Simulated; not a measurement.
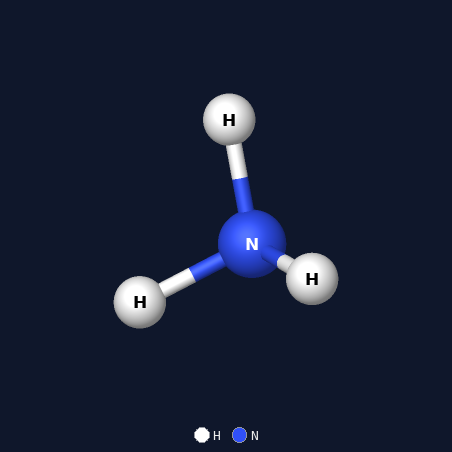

Harmonic vibrations computed with RKS PBE0-D4/def2-TZVP at a stationary point of the same level.

> Minimum or transition state?

A minimum: no imaginary frequency, and the lowest mode lies at 1031 cm⁻¹.

> List the wavenumbers.

6 modes: 1031, 1670, 1670, 3502, 3631, 3631 cm⁻¹.

Time and hardware: the PBE0-D4/def2-TZVP vibrational analysis behind this (4 atoms in its input) took 2.4 s on 4 threads of Arm Neoverse V2. The host was shared, and the program was a development build.
